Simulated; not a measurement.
# BP (honeycomb multilayer): converging the G0W0 gap

How do accuracy and time trade against each other in G0W0 on BP (honeycomb multilayer)?

Main program and level: unnamed code; G0W0 on PBE, plane waves, PAW.

## 1. The starting structure

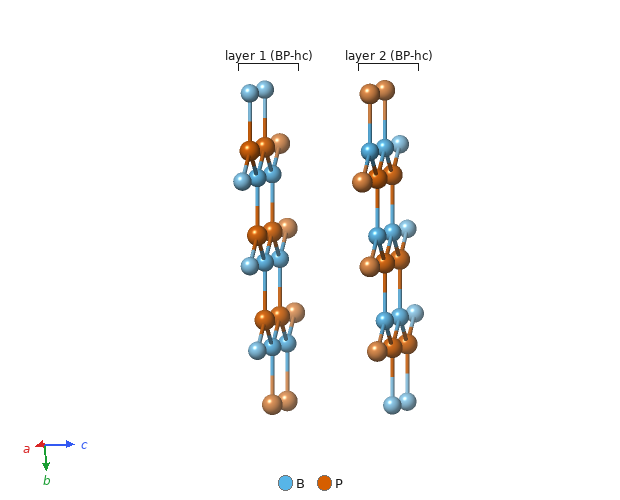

The starting structure, seen from the side, with the c axis across the page (boron blue, phosphorus orange). 2×3×1 cells are drawn. Some periodic images of atoms are drawn too.

The cell holds 4 atoms: 2 B and 2 P. Its edges and angles: a = 3.203 Å, b = 3.203 Å, c = 31.000 Å, α = 90.0°, β = 90.0°, γ = 120.0°. Regions: layer 1 (BP-hc), 2 atoms (1 B and 1 P); layer 2 (BP-hc), 2 atoms (1 B and 1 P). Vacuum lies along c.

The structure was relaxed with PBE-D3(BJ). The runs that relaxed it are not among those shown. The default PAW set here is soft_2. Its files were made with PBE. The Coulomb interaction is cut off across the vacuum.

## 2. 135 empty bands, screening to 36 eV

Now the one-shot GW correction: screening in the RPA, then the self-energy of the levels asked for.

input.yaml reads:

```yaml
crystal:
  lattice:
    - [3.2029207231, 0.0, 0.0]
    - [-1.6014603616, 2.7738107125, 0.0]
    - [0.0, 0.0, 31.0]
  atoms:
    - { symbol: B, position: [0.3333333333, 0.6666666667, 0.4371964119] }
    - { symbol: P, position: [0.6666666667, 0.3333333333, 0.4372224637] }
    - { symbol: B, position: [0.6666666667, 0.3333333333, 0.5628035881] }
    - { symbol: P, position: [0.3333333333, 0.6666666667, 0.5627775363] }
  periodic: [true, true, false]
kpoints:
  mp_grid: { grid: [6, 6, 1] }
hamiltonian:
  xc: pbe
scf:
  occupations: { method: fixed }
gw:
  n_empty_bands: 135
  ecut_chi: 36
  qp_bands: [v2, c2]
  qp_kpoints: band_edges
  screening: { model: contour_deformation }
```

Started as:

```bash
$ dft run input.yaml --threads 4 --pin off --max-ram 17510MiB --backend cpu --events-out ev --progress --plain --runs-dir out
```

Numbers of over 12 decimals in the logs are rounded to 6 here.

What it wrote:

```text
Engine: dft, aarch64-unknown-linux-gnu
Pseudopotentials: kind: paw
Pseudopotential: B, paw, valence charge 3, recommended cutoff 420 eV (normal), B.paw
Pseudopotential: P, paw, valence charge 5, recommended cutoff 420 eV (normal), P.paw
Functional definition: PBE
  parameter kappa = 0.804
  parameter beta = 0.066725
  exchange = pbe_x(kappa = kappa, mu = beta*pi^2/3)
  correlation = pbe_c(beta = beta)
Crystal: 4 atoms, lattice volume = 275.413 Å³
Basis set: ecut = 420 eV, 5455 PW (Γ)
Bands: 12, of which v1, the nominal top of the filled ones, is band 8 counted from 1 (7 counted from 0)
Symmetry: 12 space group operations
Space group: P-3m1 (ITA 164), of the structure as read, at distance tolerance 6.5e-5 Å
k-points: 7 of 36
Non-local potential: B, projectors of the file, l = 0: 2, l = 1: 2, l = 2: 1
Non-local potential: P, projectors of the file, l = 0: 2, l = 1: 2, l = 2: 2
PAW form: soft (Blöchl's): semilocal exchange-correlation on the pseudo side does not see the compensation charge
PAW one-centre angular grid: B, 110 points (default); XC on 64 Gauss nodes
PAW one-centre angular grid: P, 110 points (default); XC on 64 Gauss nodes
Initial density: superposition of atomic densities (neutral atoms: chi_scale 0, normalization atom), corrected by the library's trained network
Initial wavefunctions: pseudopotential atomic-orbital guess
Functional: x = pbe(κ = 0.804, μ = 0.219515), c = pbe(β = 0.066725)
SCF iter   1: F=—  HF=-1823.326083 eV  |F-HF|=—  |Δ(HF+E_count)|=         —  Δρ=1.24e-3  dr2=9.37e-3  ethr=1.77e-3  ⟨swp⟩=8.0  Hψ=688  notcnv=0  defer=11
preconditioner: auto → none  [insulator: Δε(μ)=1.114 eV  Ē_g=9.768 eV  n_scr=16 (ndim 8)  ℏωp=9.0 eV  f_vac=0.723  ε∞_Penn≈1.8]
SCF iter   2: F=—  HF=-1823.326415 eV  |F-HF|=—  |Δ(HF+E_count)|=   3.32e-4  Δρ=7.22e-4  dr2=4.94e-3  ethr=5.86e-5  ⟨swp⟩=4.9  Hψ=272  notcnv=0  defer=14
SCF iter   3: F=—  HF=-1823.325564 eV  |F-HF|=—  |Δ(HF+E_count)|=   8.52e-4  Δρ=3.22e-4  dr2=3.64e-4  ethr=3.09e-5  ⟨swp⟩=3.3  Hψ=148  notcnv=0  defer=14
SCF iter   4: F=—  HF=-1823.325759 eV  |F-HF|=—  |Δ(HF+E_count)|=   1.95e-4  Δρ=1.39e-4  dr2=3.72e-5  ethr=2.28e-6  ⟨swp⟩=3.6  Hψ=182  notcnv=0  defer=14
SCF iter   5: F=—  HF=-1823.325826 eV  |F-HF|=—  |Δ(HF+E_count)|=   6.66e-5  Δρ=2.74e-5  dr2=1.40e-6  ethr=2.32e-7  ⟨swp⟩=2.9  Hψ=168  notcnv=0  defer=13
SCF iter   6: F=—  HF=-1823.325831 eV  |F-HF|=—  |Δ(HF+E_count)|=   5.90e-6  Δρ=8.45e-6  dr2=2.77e-7  ethr=8.73e-9  ⟨swp⟩=3.1  Hψ=179  notcnv=0  defer=14
SCF iter   7: F=-1823.325831 eV  HF=-1823.325831 eV  |F-HF|=2.87e-8  |Δ(HF+E_count)|=   1.98e-8  Δρ=2.17e-6  dr2=1.63e-8  ethr=6.25e-10  ⟨swp⟩=12.1  Hψ=656  notcnv=0
SCF 1 converged in 7 iterations: F = -1823.325831 eV  dr2 = 1.63e-8
  greatest PAW one-centre occupation: 0.776 electrons in one spin orbital (limit 2), on the P atom at site 3 (counted from 0), in its partial waves of l = 0
NSCF: frozen V_eff on 7 k-points
G₀W₀ screening: q 1/7
[... further progress lines ...]
SCF converged after 7 iterations
Free energy (F): -1823.325831 eV
Harris-Foulkes:  -1823.325831 eV  (|F-HF|=2.87e-8)
Internal energy: -1823.325831 eV  (E = F + TS)
E sigma→0 (E₀):  -1823.325831 eV
Fermi energy:    -5.269327 eV
--- Per-component energies (eV) ---
  E_band       = -178.781007
  E_kinetic    = 237.935843
  E_local      = -14475.860375  (includes V_loc(G=0)·N_el)
  E_nonlocal   = 92.039395
  E_hartree    = 7092.070899
  E_xc         = -186.392359
  E_vxc        = -196.345096  (∫ρ·V_xc dr)
  E_paw        = -1296.232971  (= ΣΔE_a)
  E_vpaw       = -20.687016  (= ΣTr[D̂ρ^β])
  E_aug_tail   = 0.000001  (compensation charges beyond the density's cutoff)
  E_ewald      = 6713.113737
  E_smearing   = -0.000000  (= −TS)
  E_closure    = 0.000000  (closes the sum)
  Σ components = -1823.325831   (vs F -1823.325831, Δ=0.00e0)
--- Band table (eV; the first three rows and the last of 7) ---
  k-point 0: bands = [... 4 lower, -6.8075, -6.8075, -6.7735, -6.7735, -1.4196 (-1.4196°), -0.6645, -0.4937, -0.4937]
  k-point 1: bands = [... 4 lower, -8.5631, -8.3935, -7.4916, -7.4517, -1.2183 (-1.2183°), -1.0919 (-1.0919°), -0.7760, -0.1145]
  k-point 2: bands = [... 4 lower, -8.4441, -8.3988, -7.9737, -7.1119, -2.0398, -1.9481, -1.8677, -1.2305]
  k-point 6: bands = [... 4 lower, -11.4835, -11.3976, -5.2693, -5.2693, -4.1233, -4.1233, 0.5665, 1.9160]
  ° read free of the cell's end (the report's vacuum.weakly_bound_levels)
--- G₀W₀: contour deformation, 6 samples at zero and on the imaginary axis and 1 off it, 36 q-points, 135 empty bands' worth ---
  eigenvalues of the whole cell's RPA ε∞ on this k-mesh (on a slab, of 1 + 4πα/V) = 1.1863, 4.9070, 4.9070; static W/v taken at q = 0 is 0.405910
  gw.qp_kpoints: band_edges: 5 of 7 stored k-points solved, in 2 passes; an edge of the gap read off the rows below is read off those points alone
    valence top: of the k-points left out ik 2 came nearest to being solved in a further pass, in band 8 (counted from 1, as in the quasiparticle table): it holds the edge there only if its correction is more favourable than any solved in that band by at least 1.805 eV; those differ by 0.098 eV
    conduction bottom: of the k-points left out ik 2 came nearest to being solved in a further pass, in band 10 (counted from 1, as in the quasiparticle table): it holds the edge there only if its correction is more favourable than any solved in that band by at least 1.644 eV; those differ by 0.783 eV
  `?` marks the rows in doubt; gw_qp.tsv's column doubts and the gw_qp event give each row's grounds
    ik  band        ε_KS         Σx   Σc(E_QP)       V_xc       Z   E_QP_lin       E_QP  E_QP is
     0     7     -6.7735   -17.7991     2.6742   -15.1861  0.6789    -6.7125    -6.7122  root
     0     8     -6.7735   -17.7991     2.6742   -15.1861  0.6789    -6.7125    -6.7122  root
     0     9     -1.4196    -2.4136    -2.8510    -5.3496  0.7472    -1.3341    -1.3346  root
     0    10     -0.6645    -1.2508    -2.0572    -3.3387  0.7618    -0.6338    -0.6339  root
     1     7     -7.4916   -17.7553     2.8681   -14.8975  0.6666    -7.4813    -7.4813  root
     1     8     -7.4517   -17.7846     2.8554   -14.9457  0.6682    -7.4353    -7.4352  root
     1     9     -1.2183    -6.7136    -4.1472   -11.6244  0.6853    -0.3711    -0.4547  root ?
     1    10     -1.0919    -7.3432    -4.3521   -12.5085  0.6757    -0.1660    -0.2786  root ?
     3     7     -6.5745   -13.5510     1.7433   -11.7045  0.6396    -6.6801    -6.6777  root
     3     8     -5.8368   -13.9357     1.4340   -12.4694  0.6727    -5.8692    -5.8691  root
     3     9     -4.0874    -6.9332    -3.0593   -10.5186  0.6935    -3.5347    -3.5613  root
     3    10     -3.2495    -7.4510    -3.3737   -11.4270  0.6357    -2.6432    -2.6472  root
     5     7     -6.7746   -13.3644     1.7869   -11.4739  0.6169    -6.8800    -6.8781  root
     5     8     -5.9859   -13.6614     1.3623   -12.2624  0.6707    -6.0227    -6.0225  root
     5     9     -3.4669    -7.3887    -3.2310   -11.2136  0.6808    -2.8341    -2.8730  root
     5    10     -2.7316    -7.7292    -3.6366   -11.9976  0.6342    -2.0589    -2.0999  root
     6     7     -5.2693   -13.1058     0.7615   -12.3679  0.6823    -5.2458    -5.2457  root
     6     8     -5.2693   -13.1058     0.7615   -12.3679  0.6823    -5.2458    -5.2457  root
     6     9     -4.1233    -8.1793    -2.7259   -11.4960  0.6832    -3.4963    -3.5325  root
     6    10     -4.1233    -8.1793    -2.7259   -11.4960  0.6832    -3.4963    -3.5325  root
```

Run time: 9.7 s. Hardware: 4 threads of Arm Neoverse V2, shared host; peak memory 0.75 GiB.

Reading the cycles: dr2 is the Hartree energy of the density residual (eV), the measure of convergence; HF is the Harris–Foulkes estimate of the energy, which meets the free energy F at convergence.

Numbers from this step:

```yaml
bands_summed: 143
plane_waves_in_the_screening_matrix: 157
q_points_in_the_mesh: 36
g0w0_gap_on_the_mesh: 1.684 eV
k_of_the_valence_top: 0.3333, 0.3333, 0
k_of_the_conduction_bottom: 0, -0.5, 0
starting_gap_on_the_mesh: 1.146 eV
z_at_the_valence_top: 0.6823
z_at_the_conduction_bottom: 0.6935
least_direct_g0w0_gap_on_the_computed_points: 1.713 eV
```

The gap on the mesh goes from 1.15 eV to 1.68 eV, a correction of +0.54 eV, though a band edge has moved to another state.

## 3. 327 empty bands, screening to 65 eV

Another rung: the empty bands reach about as high as the screening cutoff, so the two stay in balance.

Edit input.yaml of step 2 so:

```diff
@@ -17,5 +17,6 @@
   occupations: { method: fixed }
+  convergence: { dr2_threshold: 1.0e-10 }
 gw:
-  n_empty_bands: 135
-  ecut_chi: 36
+  n_empty_bands: 327
+  ecut_chi: 65.0
   qp_bands: [v2, c2]
```

What it wrote:

```text
[...]
Crystal: 4 atoms, lattice volume = 275.413 Å³
Basis set: ecut = 420 eV, 5455 PW (Γ)
Bands: 12, of which v1, the nominal top of the filled ones, is band 8 counted from 1 (7 counted from 0)
[... 1 set-up line as in the run before ...]
[...]
k-points: 7 of 36
[...]
SCF iter   1: F=—  HF=-1823.326083 eV  |F-HF|=—  |Δ(HF+E_count)|=         —  Δρ=1.24e-3  dr2=9.37e-3  ethr=1.77e-3  ⟨swp⟩=8.0  Hψ=688  notcnv=0  defer=11
[...]
SCF iter   8: F=-1823.325831 eV  HF=-1823.325831 eV  |F-HF|=1.13e-9  |Δ(HF+E_count)|=   3.44e-8  Δρ=1.85e-7  dr2=6.58e-11  ethr=1.00e-12  ⟨swp⟩=12.6  Hψ=838  notcnv=0
SCF 1 converged in 8 iterations: F = -1823.325831 eV  dr2 = 6.58e-11
[...]
NSCF: frozen V_eff on 7 k-points
G₀W₀ screening: q 1/7
[... further progress lines ...]
SCF converged after 8 iterations
Free energy (F): -1823.325831 eV
[...]
Internal energy: -1823.325831 eV  (E = F + TS)
E sigma→0 (E₀):  -1823.325831 eV
Fermi energy:    -5.269146 eV
[...]
--- Band table (eV; the first three rows and the last of 7) ---
  k-point 0: bands = [... 4 lower, -6.8072, -6.8072, -6.7732, -6.7732, -1.4191 (-1.4192°), -0.6628, -0.4934, -0.4934]
  k-point 1: bands = [... 4 lower, -8.5628, -8.3933, -7.4914, -7.4515, -1.2181 (-1.2181°), -1.0917 (-1.0916°), -0.7755, -0.1126]
  k-point 2: bands = [... 4 lower, -8.4438, -8.3985, -7.9735, -7.1117, -2.0396, -1.9479, -1.8675, -1.2302]
  k-point 6: bands = [... 4 lower, -11.4833, -11.3973, -5.2691, -5.2691, -4.1230, -4.1230, 0.5666, 1.9162]
  ° read free of the cell's end (the report's vacuum.weakly_bound_levels)
[...]
bands read: the sum over 335 bands ends inside a degenerate multiplet in 1 slot, whose members it reads at an even weight; the widest, k=6: bands 335 to 336 (counted from 1) at 1/2 each
[...]
0     7     -6.7732   -17.7991     2.3555   -15.1861  0.6736    -7.0363    -7.0307  root
     0     8     -6.7732   -17.7991     2.3555   -15.1861  0.6736    -7.0363    -7.0307  root
     0     9     -1.4191    -2.4150    -2.9080    -5.3521  0.7465    -1.3901    -1.3901  root
     0    10     -0.6628    -1.2559    -2.1058    -3.3482  0.7607    -0.6762    -0.6762  root
     1     7     -7.4914   -17.7553     2.5724   -14.8975  0.6619    -7.7847    -7.7767  root
     1     8     -7.4515   -17.7846     2.5567   -14.9458  0.6635    -7.7413    -7.7337  root
     1     9     -1.2181    -6.7142    -4.3393   -11.6253  0.6798    -0.6100    -0.6463  root
     1    10     -1.0917    -7.3435    -4.5443   -12.5090  0.6698    -0.4217    -0.4705  root
[...]
6     7     -5.2691   -13.1059     0.5248   -12.3679  0.6750    -5.4856    -5.4823  root
     6     8     -5.2691   -13.1059     0.5248   -12.3679  0.6750    -5.4856    -5.4823  root
     6     9     -4.1230    -8.1792    -2.9884   -11.4959  0.6764    -3.7860    -3.7947  root
     6    10     -4.1230    -8.1792    -2.9884   -11.4959  0.6764    -3.7860    -3.7947  root
```

It took 41 s on 4 threads; peak memory 1.7 GiB.

This step gave:

```yaml
bands_summed: 335
plane_waves_in_the_screening_matrix: 329
q_points_in_the_mesh: 36
g0w0_gap_on_the_mesh: 1.688 eV
k_of_the_valence_top: 0.3333, 0.3333, 0
k_of_the_conduction_bottom: 0.3333, 0.3333, 0
starting_gap_on_the_mesh: 1.146 eV
z_at_the_valence_top: 0.6750
z_at_the_conduction_bottom: 0.6764
least_direct_g0w0_gap_on_the_computed_points: 1.688 eV
```

Against the run with 6×6×1 mesh, 135 empty bands, screening to 36 eV, the gap moves by +0.003 eV.

## 4. Convergence and cost

Times are wall times on 4 threads of Arm Neoverse V2, shared host, good to a factor of about two.

```csv
mesh,files,frequency,bands summed,cutoff (eV),start (eV),G0W0 (eV),time,host memory (GiB)
6×6×1,default PAW,contour deformation,143,36,1.146,1.684,9.7 s,0.75
6×6×1,default PAW,contour deformation,335,65,1.146,1.688,41 s,1.7
```

The parts of the quasiparticle energy at the two band edges (eV; QP = start + Σx + Σc − Vxc):

| run | edge | start | Σx | Σc | Vxc | Z | QP |
| --- | --- | --- | --- | --- | --- | --- | --- |
| 143 bands | valence top | -5.27 | -13.11 | 0.76 | -12.37 | 0.68 | -5.25 |
| 143 bands | conduction bottom | -4.09 | -6.93 | -3.06 | -10.52 | 0.69 | -3.56 |
| 335 bands | valence top | -5.27 | -13.11 | 0.52 | -12.37 | 0.68 | -5.48 |
| 335 bands | conduction bottom | -4.12 | -8.18 | -2.99 | -11.50 | 0.68 | -3.79 |

 Where G0W0 reorders the edges (143 bands), the two states listed lie further apart at the start than the starting gap.

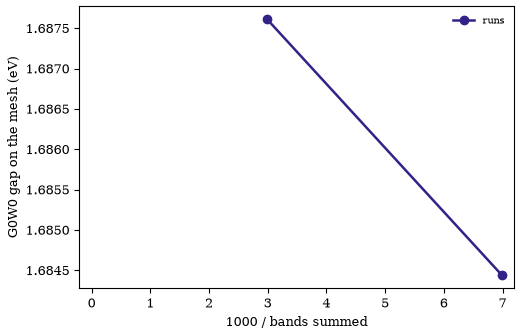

The gap against one over the number of bands.

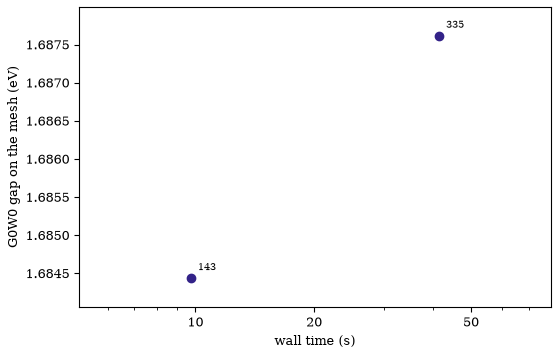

Result against wall time.

## 5. Results

```yaml
143_bands_36_ev: 1.684 eV
335_bands_65_ev: 1.688 eV
mesh_and_start: 6×6×1, PBE
```

**Reading.** From 143 to 335 bands the gap moves by +0.003 eV while the time grows 4.3-fold. The states at the edges change along the series or lie close to crossing, so no limit is drawn from it. The 6×6×1 mesh misses a band edge: over a band path and its finer mesh (run apart) the PBE gap is 0.88 eV, so the G0W0 gap over the zone may lie about 0.27 eV below its value on the mesh. The mesh in the plane is coarse for a sheet; gap and any exciton binding can still move on denser ones.

[Paths, hosts, dates, memory and timing lines, banners, echoed tables and standing remarks are left out of the program output.]

[Logs are printed without paths, hosts, clocks, repeated set-up lines and the standing remarks that a program may print on its own settings, such as how far it seeks lower states.]

[Runs of the session that timed out or met a known fault of the program may be left out.]

[Cells called generated may have been cut or substituted from an entry of the Crystallography Open Database or the Materials Project.]

[Hosts, paths, dates, database ids (printed as entryN), source tags and the programs' standing remarks are cut or masked in the printed files.]
